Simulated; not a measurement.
# Li2O (111) on Al(111): work function and capacitance, part 2 of 7

How does Li2O (111) on Al(111) act as a gate dielectric or work-function layer?

Plane-wave DFT, PBE-D3(BJ), built-in PAW.

So far: The starting structure; The bare metal.

### Step 2. The bare metal (continued)

Running mean over 2.361 and then 2.667 Å of the planar mean; the ramp of the sawtooth is left out. Table of electron's electrostatic potential energy less the Fermi level by z:

```csv
z (Å),electron's electrostatic potential energy less the Fermi level (eV)
4,4.05
6,3.66
8,-1.10
10,-4.61
12,-4.89
14,-4.84
16,-3.65
18,2.00
20,4.02
22,4.06
```

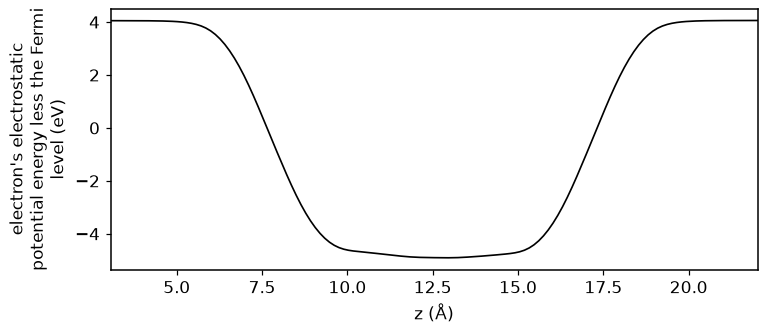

Electron's electrostatic potential energy less the Fermi level, plotted against z.

The relaxation took 4 steps and lowered the energy by 0.043 eV; the largest force on the free atoms ends at 8.9e-4 eV/Å.

The work function of the upper face is 4.06 eV.

### Step 3. Film on the metal, relaxed, 25 atoms, units 1

System of this step: 1 unit of Li2O (111) on Al(111). The cell holds 25 atoms: 16 Al, 6 Li and 3 O. Its edges and angles: a = 5.658 Å, b = 5.658 Å, c = 28.509 Å, α = 90.0°, β = 90.0°, γ = 120.0°. Regions: metal, 16 atoms (16 Al); film, 9 atoms (6 Li and 3 O). Vacuum lies along c.

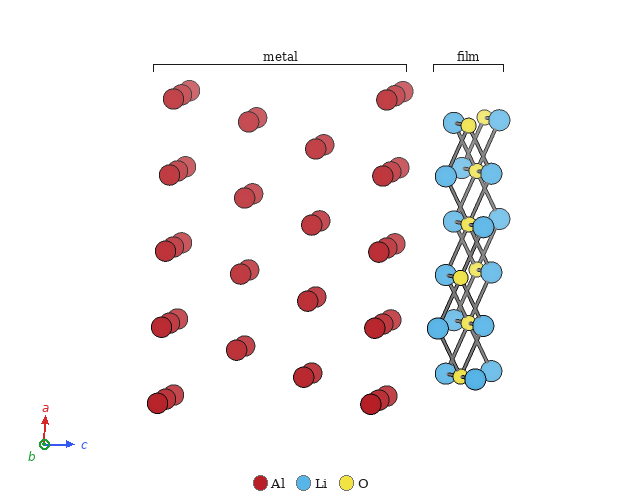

The cell of this step (aluminium red, lithium blue, oxygen yellow). 2×1×1 cells are drawn. Some periodic images of atoms are drawn too.

The structure is relaxed first, because levels and dipoles at a surface follow the positions of the outer atoms.

Contents of input.yaml:

```yaml
crystal:
  lattice:
    - [5.6583213099, 0.0, 0.0]
    - [-2.8291606562, 4.9002499864, 0.0]
    - [0.0, 0.0, 28.5086761203]
  atoms:
    - { symbol: Al, position: [0.0, 0.0, 0.3156933686] }
    - { symbol: Al, position: [0.0, 0.5, 0.3156933686] }
    - { symbol: Al, position: [0.5, 0.0, 0.3156933686] }
    - { symbol: Al, position: [0.5, 0.5, 0.3156933686] }
    - { symbol: Al, position: [0.33333333, 0.16666667, 0.3985149042] }
    - { symbol: Al, position: [0.33333333, 0.66666667, 0.3985149042] }
    - { symbol: Al, position: [0.83333333, 0.16666667, 0.3985149042] }
    - { symbol: Al, position: [0.83333333, 0.66666667, 0.3985149042] }
    - { symbol: Al, position: [0.16666667, 0.33333333, 0.4813364397] }
    - { symbol: Al, position: [0.16666667, 0.83333333, 0.4813364397] }
    - { symbol: Al, position: [0.66666667, 0.33333333, 0.4813364397] }
    - { symbol: Al, position: [0.66666667, 0.83333333, 0.4813364397] }
    - { symbol: Al, position: [0.0, 0.0, 0.5641579753] }
    - { symbol: Al, position: [0.0, 0.5, 0.5641579753] }
    - { symbol: Al, position: [0.5, 0.0, 0.5641579753] }
    - { symbol: Al, position: [0.5, 0.5, 0.5641579753] }
    - { symbol: Li, position: [0.1666666667, 0.3333333333, 0.6375251142] }
    - { symbol: Li, position: [0.4999999967, 3.3e-09, 0.6375251142] }
    - { symbol: Li, position: [0.8333333367, 0.6666666633, 0.6375251142] }
    - { symbol: O, position: [0.1666666667, 0.6666666733, 0.6609158728] }
    - { symbol: O, position: [0.4999999967, 0.3333333433, 0.6609158728] }
    - { symbol: O, position: [0.8333333367, 3.3e-09, 0.6609158728] }
    - { symbol: Li, position: [0.1666666667, 3.3e-09, 0.6843066314] }
    - { symbol: Li, position: [0.4999999967, 0.6666666733, 0.6843066314] }
    - { symbol: Li, position: [0.8333333367, 0.3333333333, 0.6843066314] }
kpoints:
  mp_grid: { grid: [6, 6, 1] }
hamiltonian:
  xc: pbe
  dispersion: d3bj
scf:
  occupations: { method: fermi_dirac, width: 0.1 }
  convergence: { dr2_threshold: 1.0e-09 }
efield:
  axis: 3
  dipole_correction: true
  ramp_position: 0.97
  ramp_width: 0.06
relax:
  f_tol: 0.005
  max_steps: 90
  constraints: [{ sites: [0, 1, 2, 3, 4, 5, 6, 7] }]
output:
  write_potential: true
  write_density: true
  volumetric_format: npy
```

Launch:

```sh
> dft run input.yaml --threads 4 --pin off --max-ram 8192MiB --backend cpu --events-out ev --progress --plain --runs-dir out
```

Numbers of over 12 decimals in the logs are rounded to 6 here.

Output:

```text
[...]
Crystal: 25 atoms, lattice volume = 790.465 Å³
Basis set: ecut = 420 eV, 15479 PW (Γ), exchange–correlation on 80×80×384 points (8 copies of the dense FFT grid, shifted against one another)
Bands: 67, of which v1, the nominal top of the filled ones, is band 42 counted from 1 (41 counted from 0)
Symmetry: 3 space group operations
[...]
k-points: 8 of 36 (time reversal used)
[...]
SCF iter   1: F=—  HF=-11540.111969 eV  |F-HF|=—  |Δ(HF+E_count)|=         —  Δρ=1.65e-3  dr2=1.67e-1  ethr=1.77e-3  p=0.272 e·Å  D=6.22e-2 V/Å  ΔV_dip=-1.77 eV  dr2_dipole=1.19e-2  V_vac-E_F(+/−)=2.22/3.99 eV  ⟨swp⟩=10.9  Hψ=3276  notcnv=0  defer=16
[...]
SCF iter   9: F=-11540.105549 eV  HF=-11540.105549 eV  |F-HF|=4.55e-10  |Δ(HF+E_count)|=   1.37e-8  Δρ=1.70e-7  dr2=5.54e-10  ethr=1.19e-12  p=0.295 e·Å  D=6.75e-2 V/Å  ΔV_dip=-1.92 eV  dr2_dipole=1.93e-12  V_vac-E_F(+/−)=2.11/4.03 eV  ⟨swp⟩=8.8  Hψ=2862  notcnv=0
SCF 1 converged in 9 iterations: F = -11540.105549 eV  dr2 = 5.54e-10
[...]
relax step   1: F+E_penalty+E_count = -11540.10554880 eV  Δ(F+E_penalty+E_count) = +0.000e0 eV  max|allowed force component| = 3.078e0 eV/Å  Δτ_max = 0.0000 Å  (9 SCF iters, accepted)
[...]
SCF iter  10: F=-11540.754730 eV  HF=-11540.754730 eV  |F-HF|=5.46e-11  |Δ(HF+E_count)|=   2.62e-9  Δρ=5.70e-8  dr2=1.40e-10  ethr=1.19e-12  p=0.227 e·Å  D=5.20e-2 V/Å  ΔV_dip=-1.48 eV  dr2_dipole=2.03e-12  V_vac-E_F(+/−)=2.50/3.99 eV  ⟨swp⟩=8.0  Hψ=2606  notcnv=0
SCF 2 converged in 10 iterations: F = -11540.754730 eV  dr2 = 1.40e-10
[...]
relax step   2: F+E_penalty+E_count = -11540.75472976 eV  Δ(F+E_penalty+E_count) = -6.492e-1 eV  max|allowed force component| = 1.566e0 eV/Å  Δτ_max = 0.1917 Å  (10 SCF iters, accepted)
[...]
SCF iter  10: F=-11541.038205 eV  HF=-11541.038205 eV  |F-HF|=2.06e-10  |Δ(HF+E_count)|=   3.64e-9  Δρ=7.64e-8  dr2=5.57e-11  ethr=1.19e-12  p=0.170 e·Å  D=3.89e-2 V/Å  ΔV_dip=-1.11 eV  dr2_dipole=2.22e-12  V_vac-E_F(+/−)=2.87/3.98 eV  ⟨swp⟩=8.0  Hψ=2629  notcnv=0
SCF 3 converged in 10 iterations: F = -11541.038205 eV  dr2 = 5.57e-11
relax step   3: F+E_penalty+E_count = -11541.03820518 eV  Δ(F+E_penalty+E_count) = -2.835e-1 eV  max|allowed force component| = 2.904e-1 eV/Å  Δτ_max = 0.1671 Å  (10 SCF iters, accepted)
[...]
relax step   4: F+E_penalty+E_count = -11541.06606217 eV  Δ(F+E_penalty+E_count) = -2.786e-2 eV  max|allowed force component| = 1.365e-1 eV/Å  Δτ_max = 0.2000 Å  (10 SCF iters, accepted)
[...]
relax step   5: F+E_penalty+E_count = -11541.06447050 eV  Δ(F+E_penalty+E_count) = +1.592e-3 eV  max|allowed force component| = 9.120e-2 eV/Å  Δτ_max = 0.1060 Å  (9 SCF iters, rejected (line search))
[...]
relax step   6: F+E_penalty+E_count = -11541.07471102 eV  Δ(F+E_penalty+E_count) = -8.649e-3 eV  max|allowed force component| = 1.973e-2 eV/Å  Δτ_max = 0.0401 Å  (9 SCF iters, accepted)
SCF iter   1: F=—  HF=-11541.074835 eV  |F-HF|=—  |Δ(HF+E_count)|=         —  Δρ=1.01e-4  dr2=2.35e-4  ethr=1.04e-6  p=0.160 e·Å  D=3.67e-2 V/Å  ΔV_dip=-1.05 eV  dr2_dipole=2.20e-9  V_vac-E_F(+/−)=2.96/4.00 eV  ⟨swp⟩=2.1  Hψ=1005  notcnv=0  defer=54
[...]
SCF iter   7: F=-11541.074819 eV  HF=-11541.074819 eV  |F-HF|=6.40e-10  |Δ(HF+E_count)|=   4.08e-9  Δρ=8.41e-8  dr2=1.24e-10  ethr=1.19e-12  p=0.160 e·Å  D=3.67e-2 V/Å  ΔV_dip=-1.05 eV  dr2_dipole=2.71e-12  V_vac-E_F(+/−)=2.96/4.01 eV  ⟨swp⟩=8.0  Hψ=2703  notcnv=0
SCF 7 converged in 7 iterations: F = -11541.074819 eV  dr2 = 1.24e-10
[...]
relax step   7: F+E_penalty+E_count = -11541.07481916 eV  Δ(F+E_penalty+E_count) = -1.081e-4 eV  max|allowed force component| = 2.107e-3 eV/Å  Δτ_max = 0.0035 Å  (7 SCF iters, accepted)
NSCF: frozen V_eff on 8 k-points
the band table was solved once a step of the walk had ended and its energy, with any forces and stress, was formed, with the checks that follow a solve (3621 applications of the Hamiltonian). They found nothing against the state; the energy, forces and stress were not computed again (output.eigenvalues in the input reference)
WARN: The output density's exchange-correlation potential varies sharply where the density is thin. Do not read a vacuum level from v_tot or v_xc, or from such a field of the output density. On a cell that repeats whose density bears no net charge and no dipole along the vacuum's axis use v_es (v_loc + v_h of the components); under efield.dipole_correction with no amplitude use v_es + v_field, which holds any externa [...]
SCF converged after 7 iterations
Free energy (F): -11541.074819 eV
[...]
Internal energy: -11540.828054 eV  (E = F + TS)
E sigma→0 (E₀):  -11540.951437 eV
Entropy (-TS):   -0.246765 eV (-9.871 meV/atom)
Fermi energy:    1.070798 eV
Dipole field:    D = 0.036672 V/Å  (p = 0.160198 e·Å, saw-weighted, corrected)
Work function:   Φ+ = 2.9604 eV   Φ− = 4.0058 eV
[...]
--- Forces (eV/Å), atoms counted from 1 ---
  atom   1  Al    -0.00453928    -0.00597293     0.11845616
  atom   2  Al    -0.00290307     0.00691759     0.11845616
  atom   3  Al    -0.00000000    -0.00000000     0.09995617
  atom   4  Al     0.00744234    -0.00094467     0.11845616
  atom   5  Al     0.00461074     0.00766213    -0.09177753
  atom   6  Al    -0.00894097     0.00016196    -0.09177753
  atom   7  Al     0.00433023    -0.00782408    -0.09177753
  atom   8  Al    -0.00000000    -0.00000000    -0.18359084
  atom   9  Al     0.00000000     0.00000000     0.00059296
  atom  10  Al     0.00026497     0.00050706     0.00037490
  atom  11  Al     0.00030664    -0.00048300     0.00037490
  atom  12  Al    -0.00057161    -0.00002406     0.00037490
  atom  13  Al    -0.00009679     0.00037743     0.00035624
  atom  14  Al     0.00037526    -0.00010490     0.00035624
  atom  15  Al    -0.00000000     0.00000000     0.00113132
  atom  16  Al    -0.00027847    -0.00027253     0.00035624
  atom  17  Li    -0.00000000     0.00000000    -0.00000172
  atom  18  Li    -0.00000000     0.00000000     0.00126679
  atom  19  Li    -0.00000000     0.00000000     0.00030517
  atom  20  O      0.00107362     0.00181358    -0.00095458
  atom  21  O      0.00103379    -0.00183657    -0.00095458
  atom  22  O     -0.00210742     0.00002300    -0.00095458
  atom  23  Li     0.00085596     0.00005088     0.00031621
  atom  24  Li    -0.00047204     0.00071584     0.00031621
  atom  25  Li    -0.00038392    -0.00076672     0.00031621
  max |Σ_I F_I| component: 2.59e-5 eV/Å
--- Band table (eV; the first three rows and the last of 8) ---
  k-point 0: bands = [... 38 lower, -0.5153, -0.1794, -0.1794, 0.6453, 0.8945, 1.0241, 1.0390, 1.0390, ... 21 higher]
  k-point 1: bands = [... 38 lower, -0.2506, -0.1075, -0.0438, 0.3225, 0.4672, 0.8033, 0.9142, 1.5638, ... 21 higher]
  k-point 2: bands = [... 38 lower, 0.1617, 0.2133, 0.7267, 1.2295, 1.3301, 1.3465, 1.7633, 1.8815, ... 21 higher]
  k-point 7: bands = [... 38 lower, -0.1963, 0.3915, 0.4049, 1.4867, 2.2149, 2.2658, 2.3416, 2.9478, ... 21 higher]
--- Relaxed structure (7 steps of the walk, 6 accepted, 0 SCFs on fresh bases) ---
  F+E_penalty+E_count = -11541.07481916 eV   max|allowed force component| = 2.107e-3 eV/Å
  atoms:
    - { symbol: Al, position: [-3.404683942231204e-17, 2.4066840601745654e-19, 0.3156933686] }
    - { symbol: Al, position: [-5.551115123125783e-17, 0.5, 0.3156933686] }
    - { symbol: Al, position: [0.500000, 3.7248102422325906e-17, 0.3156933686] }
    - { symbol: Al, position: [0.500000, 0.500000, 0.3156933686] }
    - { symbol: Al, position: [0.333333, 0.166667, 0.3985149042] }
    - { symbol: Al, position: [0.333333, 0.666667, 0.3985149042] }
    - { symbol: Al, position: [0.833333, 0.166667, 0.3985149042] }
    - { symbol: Al, position: [0.833333, 0.666667, 0.3985149042] }
    - { symbol: Al, position: [0.166667, 0.333333, 0.478590] }
    - { symbol: Al, position: [0.162916, 0.831801, 0.477872] }
    - { symbol: Al, position: [0.668884, 0.337084, 0.477872] }
    - { symbol: Al, position: [0.668199, 0.831116, 0.477872] }
    - { symbol: Al, position: [-0.00517112, 0.00020535, 0.561078] }
    - { symbol: Al, position: [0.00537647, 0.505171, 0.561078] }
    - { symbol: Al, position: [0.500000, 3.7248102422325906e-17, 0.554393] }
    - { symbol: Al, position: [0.499795, 0.494624, 0.561078] }
    - { symbol: Li, position: [0.166667, 0.333333, 0.650108] }
    - { symbol: Li, position: [0.500000, -1.5254693824186594e-17, 0.651035] }
    - { symbol: Li, position: [0.833333, 0.666667, 0.650018] }
    - { symbol: O, position: [0.165380, 0.665540, 0.673775] }
    - { symbol: O, position: [0.500161, 0.334620, 0.673775] }
    - { symbol: O, position: [0.834460, -0.000160578, 0.673775] }
    - { symbol: Li, position: [0.165096, -0.000170953, 0.694535] }
    - { symbol: Li, position: [0.500171, 0.665267, 0.694535] }
    - { symbol: Li, position: [0.834733, 0.334904, 0.694535] }
```

Run time: 4.8 min. Hardware: 4 threads of AMD EPYC (Zen 3), shared host; peak memory 1.5 GiB; 11 min of CPU time.

The steps of the relaxation:

```csv
step,energy less that of the first step (eV),largest force component (eV/Å)
1,0.0000,3.0783
2,-0.6492,1.5664
3,-0.9327,0.2904
4,-0.9605,0.1365
5,-0.9589,0.0912
6,-0.9692,0.0197
7,-0.9693,0.0021
```

Relaxation step 5 was tried and not accepted.

Forces are held to the 3 operations that the run works with; a distortion that breaks them can't arise in this run.

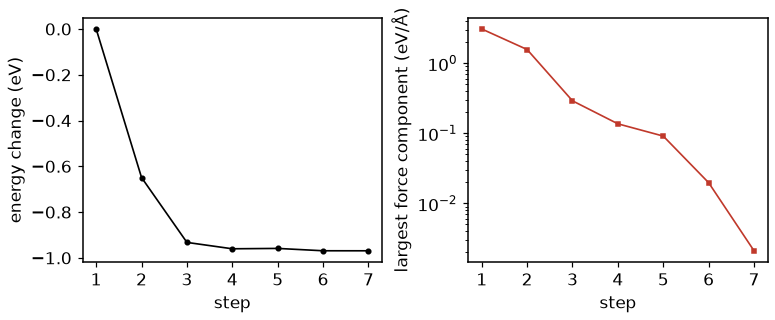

Energy and largest force along the relaxation.

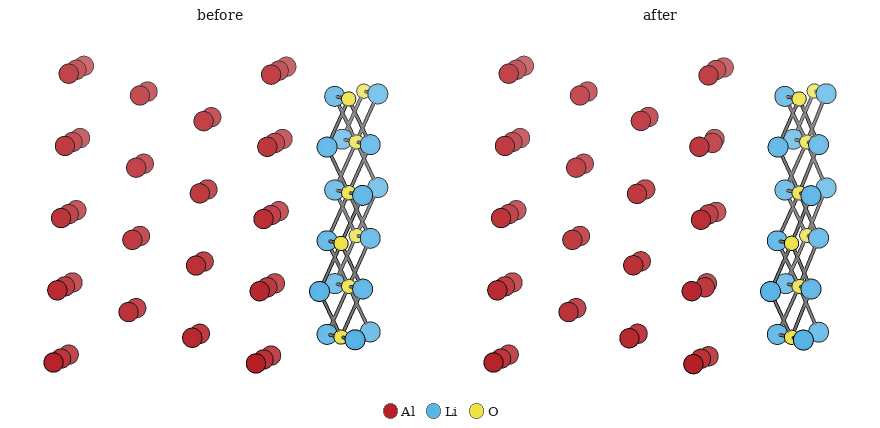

Before and after, at one scale.

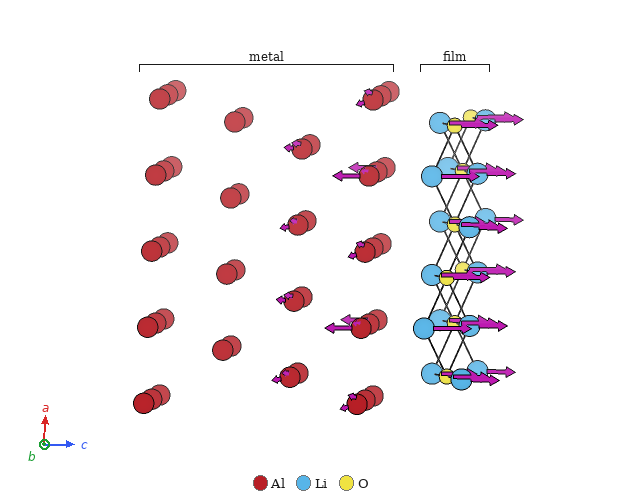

Displacements in the relaxation, exaggerated; the longest in the cell stands for 0.39 Å. 2×1×1 cells are drawn. Some periodic images of atoms are drawn too.

The atoms that moved most (Å):

```csv
atom,dx,dy,dz,length
Li18,0.000,0.000,0.385,0.385
O20,-0.004,-0.006,0.367,0.367
O22,0.007,-0.001,0.367,0.367
O21,-0.003,0.006,0.367,0.367
Li17,0.000,0.000,0.359,0.359
Li19,0.000,0.000,0.356,0.356
Li24,0.005,-0.007,0.292,0.292
Li23,-0.008,-0.001,0.292,0.292
```

Numbers from this step:

```yaml
energy_at_zero_smearing: -11540.9514 eV
work_function_upper_face: 2.960 eV
work_function_lower_face: 4.006 eV
dipole_along_the_normal: 0.1602 e·Å
step_between_the_vacuum_levels: -1.045 eV
```

Running mean over 2.361 and then 2.667 Å of the planar mean; the ramp of the sawtooth is left out. Table of electron's electrostatic potential energy less the Fermi level by z:

```csv
z (Å),electron's electrostatic potential energy less the Fermi level (eV)
4,4.00
5,3.97
6,3.62
7,1.87
8,-1.12
9,-3.67
10,-4.62
11,-4.78
12,-4.91
13,-4.94
14,-4.87
15,-4.72
16,-3.84
17,-2.36
18,-1.76
19,-1.91
20,-0.978
21,1.11
22,2.58
23,2.93
24,2.96
25,2.96
```

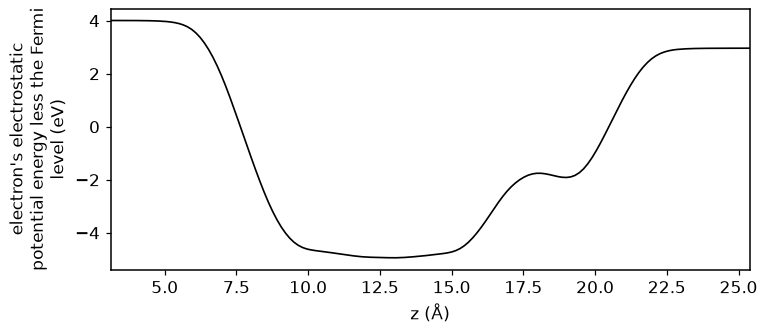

Electron's electrostatic potential energy less the Fermi level, plotted against z.

The relaxation took 7 steps and lowered the energy by 0.97 eV; the largest force on the free atoms ends at 0.0021 eV/Å.

The work function is now 2.96 eV, -1.10 eV from the bare metal.

(Continued in part 3 of 7.)

[Logs are printed without paths, hosts, clocks, repeated set-up lines and the standing remarks that a program may print on its own settings, such as how far it seeks lower states.]

[Hosts, paths, dates, database ids (printed as entryN), source tags and the programs' standing remarks are cut or masked in the printed files.]

[Maps of the electrostatic potential energy from the program leave out the sawtooth potential of an applied field or a dipole correction, so their vacuum need not be flat; planar profiles and work functions include it.]
